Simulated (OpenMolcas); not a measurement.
# A workflow on [NH3]+ (SMILES [NH3+])

Aim: the energy (UHF/3-21G), then a single-point energy (CASSCF(3,3)/3-21G), then a single-point energy (CASPT2(3,3)/3-21G), then the energy (SC-NEVPT2(3,3)/3-21G), then the energy (MRCI(3,3)/3-21G) of [NH3]+. 

The calculation is run with OpenMolcas 26.06.

## 1. The system as given

The species is [NH3]+ (4 atoms), meant as a doublet with charge +1. As SMILES, `[NH3+]`. The N1–H4 distance was set to 1.798 Å, away from the relaxed value. At this shape a bond of the SMILES string is far longer than usual.

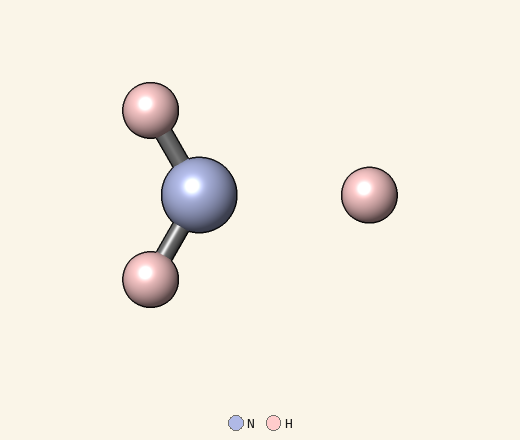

Viewed from a chosen angle; nitrogen light blue, hydrogen pink.

## 2. A single-point energy at UHF/3-21G (run 1)

The input, geom.xyz:

```xyz
4

N     -0.363202    -0.360727     0.576264
H      0.147358    -0.598657     1.435894
H     -1.358802    -0.599427     0.486784
H      0.484620     0.479080    -0.769160
```

The input, step1.input:

```
* H3N Hartree-Fock
>>> EXPORT MOLCAS_PRINT=2

&GATEWAY
  BASLIB=$CurrDir
  COORD=geom.xyz
  BASIS=3-21G
  GROUP=NoSym

&SEWARD

&SCF
  UHF
  CHARGE=1
  SPIN=2
  SCRAMBLE=0.25
  PRORBITALS=1 1
```

The basis set 3-21G is read from a file made from the Basis Set Exchange's data (not shown).

Run with:

```
$ export MOLCAS_MEM=1860
$ pymolcas step1.input > step1.log
```

What it wrote:

```text
--- Start Module: gateway ---
[...]
--- Stop Module: gateway /rc=_RC_ALL_IS_WELL_ ---
--- Start Module: seward ---
[...]
      Basis functions           15
--- Stop Module: seward /rc=_RC_ALL_IS_WELL_ ---
--- Start Module: scf ---
[...]
       Convergence after  20 Iterations
[...]
::    Total SCF energy                                -55.4480507922
[...]
      Total spin, S                                     0.6883238586
[...]
      Total electronic charge=    9.000000
      Total            charge=    1.000000
[...]
      Dipole Moment (debye):
      Origin of the operator (angstrom)=   -0.3417   -0.3392    0.5422
                   X=  3.4444E-01               Y=  3.4674E-01               Z= -5.4594E-01           Total=  7.3274E-01
      Center of Charge (angstrom)
[...]
--- Stop Module: scf /rc=_RC_ALL_IS_WELL_ ---
[...]
```

Run time: 1.8 s. Hardware: 1 thread of Arm Neoverse V1, shared host; peak memory 0.37 GiB.

## 3. A single-point energy at CASSCF(3,3)/3-21G (run 2)

geom.xyz is that of step 2.

The input, step2.inp:

```
&gateway
 baslib
 $CurrDir
 coord
 geom.xyz
 basis
 3-21G
 group
 NoSym

&seward

&rasscf
 fileorb
 $CurrDir/step1.UnaOrb
 spin
 2
 nactel
 3 0 0
 inactive
 3
 ras2
 3
 orblisting
 Nothing
 orbappear
 Compact
```

The basis set 3-21G is read from a file made from the Basis Set Exchange's data (not shown).

Run with:

```
$ export MOLCAS_MEM=1860
$ pymolcas step2.inp > step2.log
```

What it wrote:

```text
--- Start Module: gateway ---
[...]
--- Stop Module: gateway /rc=_RC_ALL_IS_WELL_ ---
--- Start Module: seward ---
[...]
      Basis functions           15
--- Stop Module: seward /rc=_RC_ALL_IS_WELL_ ---
--- Start Module: rasscf ---
[...]
      Number of active orbitals                  3
[...]
      Spin quantum number                      0.5
[...]
      Active orbitals                            3
[...]
      Number of CSFs                             8
[...]
      Number of root(s) required                 1
[...]
      Convergence after 11 iterations
[...]
      printout of CI-coefficients larger than  0.05 for root  1
      energy=     -55.474174
      conf/sym  111     Coeff  Weight
             1  2u0  -0.95754 0.91688
             4  udu   0.13993 0.01958
             6  uud   0.08079 0.00653
             8  0u2  -0.23877 0.05701
      Natural orbitals and occupation numbers for root  1
      sym 1:   1.859871   1.000000   0.140129
      ************************************************************************************************************************
      *                                                    Final results                                                     *
[...]
::    RASSCF root number  1 Total energy:    -55.47417427
[...]
      Total electronic charge=    9.000000
      Total            charge=    1.000000
[...]
      Dipole Moment (debye):
      Origin of the operator (angstrom)=   -0.3417   -0.3392    0.5422
                   X=  3.5311E-01               Y=  3.5551E-01               Z= -5.5970E-01           Total=  7.5122E-01
      Center of Charge (angstrom)
[...]
--- Stop Module: rasscf /rc=_RC_ALL_IS_WELL_ ---
[...]
```

Wall time 1.7 s (1 thread of Arm Neoverse V1, shared host); peak memory 0.37 GiB.

## 4. The energy at CASPT2(3,3)/3-21G (run 3)

geom.xyz is that of step 3.

The input, step3.inp:

```
>>> EXPORT MOLCAS_PRINT=2

&gateway
  baslib=$CurrDir
  coord=geom.xyz
  basis=3-21G
  group=NoSym

&seward

&rasscf
  fileorb=$CurrDir/step2.RasOrb
  spin=2
  nactel=3 0 0
  inactive=3
  ras2=3
  orblisting=Nothing
  orbappear=Compact

&caspt2
  imaginary=0.1
  frozen=1
```

The basis set 3-21G is read from a file made from the Basis Set Exchange's data (not shown).

Run with:

```
$ export MOLCAS_MEM=1860
$ pymolcas step3.inp > step3.log
```

What it wrote:

```text
--- Start Module: gateway ---
[...]
--- Stop Module: gateway /rc=_RC_ALL_IS_WELL_ ---
[...]
      Basis functions           15
[...]
--- Start Module: rasscf ---
[...]
      Number of active orbitals                  3
[...]
      Spin quantum number                      0.5
[...]
      Active orbitals                            3
[...]
      Number of CSFs                             8
[...]
      Number of root(s) required                 1
[...]
      Convergence after  4 iterations
[...]
      printout of CI-coefficients larger than  0.05 for root  1
      energy=     -55.474174
      conf/sym  111     Coeff  Weight
             1  2u0  -0.95754 0.91688
             4  udu   0.13993 0.01958
             6  uud   0.08079 0.00653
             8  0u2  -0.23877 0.05701
      Natural orbitals and occupation numbers for root  1
      sym 1:   1.859875   1.000000   0.140125
      ************************************************************************************************************************
      *                                                    Final results                                                     *
[...]
::    RASSCF root number  1 Total energy:    -55.47417427
[...]
      Total electronic charge=    9.000000
      Total            charge=    1.000000
[...]
      Dipole Moment (debye):
      Origin of the operator (angstrom)=   -0.3417   -0.3392    0.5422
                   X=  3.5315E-01               Y=  3.5555E-01               Z= -5.5976E-01           Total=  7.5131E-01
      Center of Charge (angstrom)
[...]
--- Stop Module: rasscf /rc=_RC_ALL_IS_WELL_ ---
--- Start Module: caspt2 ---
[...]
 ###    WARNING: User changed nr of frozen orbitals.                         ###
 ###############################################################################
[...]
      E2 (Variational):          -0.0748327137
      Total energy:             -55.5490069799
[...]
      Reference weight:           0.97680
[...]
::    CASPT2 Root  1     Total energy:    -55.54900698
[...]
--- Stop Module: caspt2 /rc=_RC_ALL_IS_WELL_ ---
[...]
```

Wall time 1.7 s (1 thread of Arm Neoverse V1, shared host); peak memory 0.37 GiB.

## 5. A single-point energy at SC-NEVPT2(3,3)/3-21G (run 4)

geom.xyz is that of step 4.

The input, step4.inp:

```
&GATEWAY
  BasLib=$CurrDir
  Coord=geom.xyz
  Basis=3-21G
  Group=NoSym

&SEWARD

&RASSCF
  FileOrb=$CurrDir/step2.RasOrb
  Spin=2
  Nactel=3 0 0
  Inactive=3
  Ras2=3
  OrbListing=Nothing
  OrbAppear=Compact

&CASPT2
  SC-NEVPT2
  Frozen=1
```

The basis set 3-21G is read from a file made from the Basis Set Exchange's data (not shown).

Run with:

```
$ export MOLCAS_MEM=1860
$ pymolcas step4.inp > step4.log
```

What it wrote:

```text
--- Start Module: gateway ---
[...]
--- Stop Module: gateway /rc=_RC_ALL_IS_WELL_ ---
[...]
      Basis functions           15
[...]
--- Start Module: rasscf ---
[...]
      Number of active orbitals                  3
[...]
      Spin quantum number                      0.5
[...]
      Active orbitals                            3
[...]
      Number of CSFs                             8
[...]
      Number of root(s) required                 1
[...]
      Convergence after  4 iterations
[...]
      printout of CI-coefficients larger than  0.05 for root  1
      energy=     -55.474174
      conf/sym  111     Coeff  Weight
             1  2u0  -0.95754 0.91688
             4  udu   0.13993 0.01958
             6  uud   0.08079 0.00653
             8  0u2  -0.23877 0.05701
      Natural orbitals and occupation numbers for root  1
      sym 1:   1.859875   1.000000   0.140125
      ************************************************************************************************************************
      *                                                    Final results                                                     *
[...]
::    RASSCF root number  1 Total energy:    -55.47417427
[...]
      Total electronic charge=    9.000000
      Total            charge=    1.000000
[...]
      Dipole Moment (debye):
      Origin of the operator (angstrom)=   -0.3417   -0.3392    0.5422
                   X=  3.5315E-01               Y=  3.5555E-01               Z= -5.5976E-01           Total=  7.5131E-01
      Center of Charge (angstrom)
[...]
--- Stop Module: rasscf /rc=_RC_ALL_IS_WELL_ ---
--- Start Module: caspt2 ---
[...]
 ###    WARNING: User changed nr of frozen orbitals.                         ###
 ###############################################################################
[...]
      E2 (Variational):          -0.0750398908
[...]
      E2 (Variational):          -0.0747102547
      Total energy:             -55.5488845209
[...]
      Reference weight:           0.97635
[...]
::    SC-NEVPT2 Root  1     Total energy:    -55.54888452
[...]
--- Stop Module: caspt2 /rc=_RC_ALL_IS_WELL_ ---
[...]
```

Wall time 1.7 s (1 thread of Arm Neoverse V1, shared host); peak memory 0.37 GiB.

## 6. The energy at MRCI(3,3)/3-21G (run 5)

geom.xyz is that of step 5.

The input, step5.input:

```
* H3N MRCI

&gateway
 baslib=$CurrDir
 coord=geom.xyz
 basis=3-21G
 group=NoSym

&seward

&rasscf
 fileorb=$CurrDir/step2.RasOrb
 spin=2
 nactel=3 0 0
 inactive=3
 ras2=3
 orblisting=Nothing
 orbappear=Compact

&motra
 lumorb
 frozen=1

&guga
 electrons=7
 spin=2
 inactive=2
 active=3
 ciall=1

&mrci
 sdci
```

The basis set 3-21G is read from a file made from the Basis Set Exchange's data (not shown).

Run with:

```
$ export MOLCAS_MEM=1860
$ pymolcas step5.input > step5.log
```

What it wrote:

```text
--- Start Module: gateway ---
[...]
--- Stop Module: gateway /rc=_RC_ALL_IS_WELL_ ---
[...]
      Basis functions           15
[...]
      Number of active orbitals                  3
[...]
      Spin quantum number                      0.5
[...]
      Active orbitals                            3
[...]
      Number of CSFs                             8
[...]
      Number of root(s) required                 1
[...]
      Convergence after  4 iterations
[...]
      printout of CI-coefficients larger than  0.05 for root  1
      energy=     -55.474174
      conf/sym  111     Coeff  Weight
             1  2u0  -0.95754 0.91688
             4  udu   0.13993 0.01958
             6  uud   0.08079 0.00653
             8  0u2  -0.23877 0.05701
      Natural orbitals and occupation numbers for root  1
      sym 1:   1.859875   1.000000   0.140125
      ************************************************************************************************************************
      *                                                    Final results                                                     *
[...]
::    RASSCF root number  1 Total energy:    -55.47417427
[...]
      Dipole Moment (debye):
      Origin of the operator (angstrom)=   -0.3417   -0.3392    0.5422
                   X=  3.5315E-01               Y=  3.5555E-01               Z= -5.5976E-01           Total=  7.5131E-01
      Center of Charge (angstrom)
[...]
      *** WARNING: Default frozen orbitals is overwritten by user input.
      *** Default values:   1
[...]
--- Start Module: guga ---
[...]
--- Stop Module: guga /rc=_RC_ALL_IS_WELL_ ---
--- Start Module: mrci ---
[...]
       (But an ACPF correction will be computed)
       USE THE DEFAULT ACPF G-VALUE GFAC=  0.28571428571428570
[...]
                      CI ENERGY:   -55.56013702
[...]
                ACPF CORRECTION:    -0.00215396
[...]
      Total electronic charge=    9.000000
      Total            charge=    1.000000
[...]
     ACPF CORRECTION:     -0.00215396
[...]
  CI State   1     Total energy:    -55.56013702     QDav:     -0.00304608     QACPF:     -0.00215396
[...]
--- Stop Module: mrci /rc=_RC_ALL_IS_WELL_ ---
[...]
```

Run time: 1.8 s. Hardware: 1 thread of Arm Neoverse V1, shared host; peak memory 0.37 GiB.

## 7. Results

| quantity | value |
| --- | --- |
| run 1, UHF/3-21G: total energy | -55.44805 Eh |
| run 1, UHF/3-21G: HOMO energy (highest over α and β) | -21.30 eV |
| run 1, UHF/3-21G: LUMO energy (lowest over α and β) | -6.41 eV |
| run 1, UHF/3-21G: ⟨S²⟩ | 1.162 |
| run 2, CASSCF(3,3)/3-21G: total energy | -55.47417 Eh |
| run 3, CASPT2(3,3)/3-21G: total energy | -55.54901 Eh |
| run 4, SC-NEVPT2(3,3)/3-21G: total energy | -55.54888 Eh |
| run 5, MRCI(3,3)/3-21G: total energy | -55.56014 Eh |

What this shows: ⟨S²⟩ (run 1, UHF/3-21G) is 1.16 where a pure doublet has 0.75: the reference is spin-contaminated. Mulliken charges (run 1, UHF/3-21G) run from -0.30 on N1 to +0.48 on H2; they depend strongly on the basis. Mulliken charges (run 2, CASSCF(3,3)/3-21G) run from -0.30 on N1 to +0.48 on H2. Mulliken charges (run 3, CASPT2(3,3)/3-21G) of the CASSCF density run from -0.30 on N1 to +0.48 on H2. Mulliken charges (run 4, SC-NEVPT2(3,3)/3-21G) of the CASSCF density run from -0.30 on N1 to +0.48 on H2; they depend strongly on the basis. Mulliken charges (run 5, MRCI(3,3)/3-21G) of the CASSCF density run from -0.30 on N1 to +0.48 on H2; they depend strongly on the basis.
